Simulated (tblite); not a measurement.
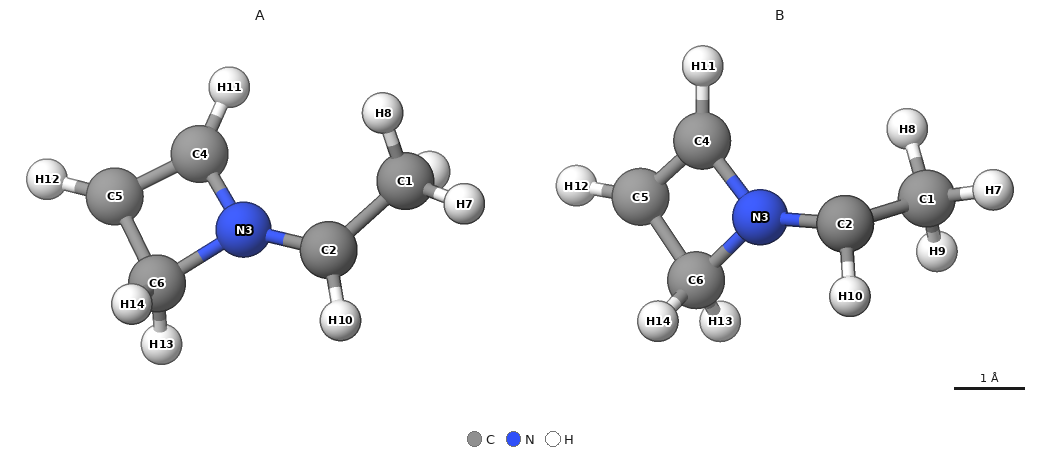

Two geometries of C$_{5}$H$_{8}$N (multiplicity 2), drawn at one scale. One is the start of a relaxation, the other its converged end. A ball-and-stick model, seen at a tilt.

The calculation used tblite 0.8.0, GFN2-xTB geometry optimisation, gas phase. 

Which of the two is the end point?

Answer. Structure A is the relaxed one. The energy falls by 84.6 kJ/mol in 116 geometry steps. The largest move after the best rigid fit is that of H9, 1.16 Å. By element the largest moves are H 1.16 Å, C 0.69 Å, N 0.38 Å. Some distances before and after: C2–N3 1.421 → 1.343 Å, N3–C4 1.442 → 1.369 Å, C2–H10 1.120 → 1.074 Å, C1–H8 1.131 → 1.092 Å. Among the angles between lasting bonds that change: N3–C2–H10 107.4° → 116.9°, C1–C2–N3 111.1° → 120.6°, N3–C4–H11 136.8° → 127.5°. The run took 0.61 s on 1 thread of Arm Neoverse V1 (shared host).
